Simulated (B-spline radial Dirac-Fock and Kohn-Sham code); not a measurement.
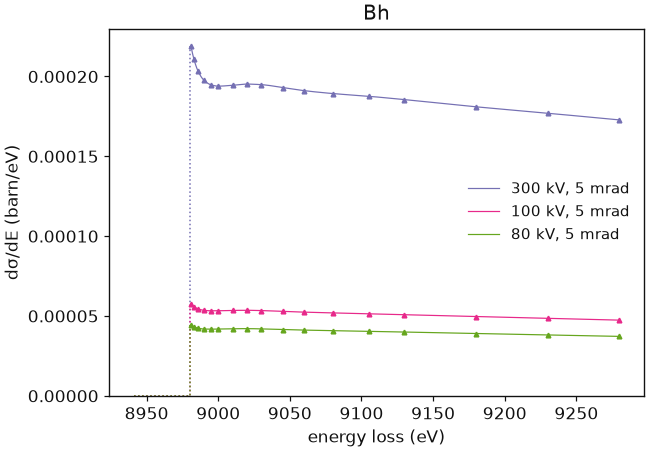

Energy-differential cross section of an inner-shell edge in electron energy loss, for the beam voltage and collection angle in the key. The figure is for neutral Bh, M1 (3s) edge at 8980.0 eV (a computed orbital energy). The calculation used the first Born approximation on oscillator strengths in a Dirac–Hartree–Slater potential with a Latter tail, continuum alone (no white lines or fine structure) (a B-spline radial atomic code).

**What partial cross section goes with a 100 eV window at 300 kV, 5 mrad?**

0.0195 barn.

**What shape has the edge at 300 kV, 5 mrad?**

An edge that is largest at threshold, dips and rises to a second, lower hump.
